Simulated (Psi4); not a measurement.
# NBrO (nitrosyl bromide): PBE/6-31G(d) (Cholesky decomposition, spherical functions, cholesky tolerance 1e-05, sweep point 7)

Aim: the vertical singlet–triplet gap of NBrO (nitrosyl bromide) at PBE/6-31G* (Cholesky decomposition, spherical functions, cholesky tolerance 1e-05, sweep point 7), from 2 runs. 

The calculation is run with Psi4 1.11.

2 further runs of the same task are left out: 2 for a known fault of the program.

### Step 1. Starting point

NBrO: 3 atoms, total charge 0, spin state singlet. As SMILES, `O=NBr`. The shape is that of a GFN2-xTB optimisation.

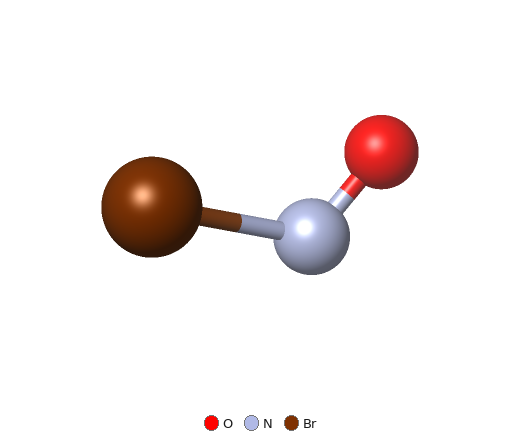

The structure, seen from a chosen angle (oxygen red, nitrogen light blue, bromine brown).

### Step 2. A single-point energy at PBE/6-31G(d) (Cholesky decomposition, spherical functions, cholesky tolerance 1e-05, sweep point 7)

The input, calc.dat:

```
memory 1600 mb

molecule m {
  0 1
  O      1.77770316    -1.20664682     0.84816578
  N     -0.14127593    -1.09995289    -0.19558665
  Br    -1.63642723     2.30659971    -0.65257912
  units bohr
  symmetry c1
}

set {
  basis 6-31G*
  puream true
  scf_type cd
  dft_radial_points 99
  dft_spherical_points 590
  cholesky_tolerance 1e-05
}

energy("pbe")
```

Started as:

```bash
$ psi4 -i calc.dat -o calc.out -n 1
```

calc.out:

```text
[...]
  Running in c1 symmetry.
[...]
  Nuclear repulsion =  145.618835837155189
[...]
  Multiplicity = 1
[...]
  Nalpha       = 25
  Nbeta        = 25
[...]
    Number of basis functions: 60
[...]
   @RKS iter   1: -2702.87101276259818   -1.27400e+00   2.61897e-02 DIIS/ADIIS
[...]
   @RKS iter  11: -2703.23689884122587   -3.80523e-08   3.21868e-07 DIIS
[...]
    Orbital Energies [Eh]
    ---------------------
    Doubly Occupied:
       1A   -480.966240     2A    -61.822046     3A    -55.739097
       4A    -55.736677     5A    -55.735411     6A    -18.913030
       7A    -14.193029     8A     -8.428579     9A     -6.304627
      10A     -6.295930    11A     -6.292028    12A     -2.486986
      13A     -2.485306    14A     -2.482478    15A     -2.475985
      16A     -2.475730    17A     -1.175292    18A     -0.745480
      19A     -0.615592    20A     -0.490821    21A     -0.488687
      22A     -0.459383    23A     -0.278211    24A     -0.264809
      25A     -0.244970
[...]
  @RKS Final Energy: -2703.23689884122587
   => Energetics <=
    Nuclear Repulsion Energy =            145.6188358371551885
    One-Electron Energy =               -4048.1742273303298134
    Two-Electron Energy =                1305.4642839895766429
    DFT Exchange-Correlation Energy =    -106.1457913376275997
    Empirical Dispersion Energy =           0.0000000000000000
    VV10 Nonlocal Energy =                  0.0000000000000000
    Total Energy =                      -2703.2368988412258659
[...]
 Multipole Moments:
 ------------------------------------------------------------------------------------
     Multipole            Electronic (a.u.)      Nuclear  (a.u.)        Total (a.u.)
 ------------------------------------------------------------------------------------
 L = 1.  Multiply by 2.5417464519 to convert [e a0] to [Debye]
 Dipole X            :         -3.0797121            3.3163289            0.2366168
 Dipole Y            :          4.0019504           -4.2751140           -0.2731636
 Dipole Z            :         -0.0000000           -0.0000000           -0.0000000
 Magnitude           :                                                    0.3613944
[...]
```

It took 3.9 s on 1 thread of AMD EPYC 9R45 (Zen 5), shared host; peak memory 0.45 GiB.

### Step 3. The triplet, same level

Edit calc.dat of step 2 so:

```diff
@@ -2,4 +2,4 @@
 
-molecule m {
-  0 1
+molecule {
+  0 3
   O      1.77770316    -1.20664682     0.84816578
@@ -13,2 +13,3 @@
   basis 6-31G*
+  reference uks
   puream true
@@ -18,4 +19,5 @@
   cholesky_tolerance 1e-05
+  maxiter 150
 }
 
-energy("pbe")
+e_tot, wfn = energy("pbe", return_wfn=True)
```

Started as:

```bash
$ psi4 calc.dat calc.out -n 1
```

calc.out:

```text
[...]
  Running in c1 symmetry.
[...]
  Nuclear repulsion =  145.618835837155189
[...]
  Multiplicity = 3
[...]
  Nalpha       = 26
  Nbeta        = 24
[...]
    Number of basis functions: 60
[...]
   @UKS iter   1: -2702.85266085272815   -1.25565e+00   2.54020e-02 ADIIS/DIIS
[...]
   @UKS iter  10: -2703.16636498790831   -4.78212e-09   3.99529e-07 DIIS
[...]
   @S^2 Observed:                2.003343608E+00
[...]
    Orbital Energies [Eh]
    ---------------------
    Alpha Occupied:
       1A   -480.999377     2A    -61.853642     3A    -55.773549
       4A    -55.766870     5A    -55.766769     6A    -18.890415
       7A    -14.142568     8A     -8.459991     9A     -6.342780
      10A     -6.322105    11A     -6.322015    12A     -2.523252
      13A     -2.517975    14A     -2.517925    15A     -2.502488
      16A     -2.502486    17A     -1.154032    18A     -0.766942
      19A     -0.618155    20A     -0.495326    21A     -0.471383
      22A     -0.459496    23A     -0.292039    24A     -0.285593
      25A     -0.274589    26A     -0.161716
    Alpha Virtual:
[...]
  @UKS Final Energy: -2703.16636498790831
   => Energetics <=
    Nuclear Repulsion Energy =            145.6188358371551885
    One-Electron Energy =               -4047.5641892809617275
    Two-Electron Energy =                1304.9639154949431941
    DFT Exchange-Correlation Energy =    -106.1849270390449362
    Empirical Dispersion Energy =           0.0000000000000000
    VV10 Nonlocal Energy =                  0.0000000000000000
    Total Energy =                      -2703.1663649879083096
[...]
 Multipole Moments:
 ------------------------------------------------------------------------------------
     Multipole            Electronic (a.u.)      Nuclear  (a.u.)        Total (a.u.)
 ------------------------------------------------------------------------------------
 L = 1.  Multiply by 2.5417464519 to convert [e a0] to [Debye]
 Dipole X            :         -3.3802286            3.3163289           -0.0638997
 Dipole Y            :          4.3915888           -4.2751140            0.1164748
 Dipole Z            :          0.0000000           -0.0000000            0.0000000
 Magnitude           :                                                    0.1328516
[...]
```

Wall time 4.5 s (1 thread of AMD EPYC 9R45 (Zen 5), shared host); peak memory 0.45 GiB.

### Step 4. What came out

Level: PBE/6-31G* (Cholesky decomposition, spherical functions, cholesky tolerance 1e-05, sweep point 7).

| quantity | value |
| --- | --- |
| singlet: total energy | -2703.23690 Eh |
| singlet: dipole moment | 0.92 D |
| singlet: HOMO energy | -6.67 eV |
| singlet: LUMO energy | -4.50 eV |
| singlet: HOMO–LUMO gap | 2.16 eV |
| triplet: total energy | -2703.16636 Eh |
| triplet: dipole moment | 0.34 D |
| triplet: HOMO energy (highest over α and β) | -4.40 eV |
| triplet: ⟨S²⟩ | 2.003 |
| vertical energy of the triplet above the singlet | 1.919 eV |

In words: At this shape the triplet lies 1.92 eV (44 kcal/mol) above the singlet.
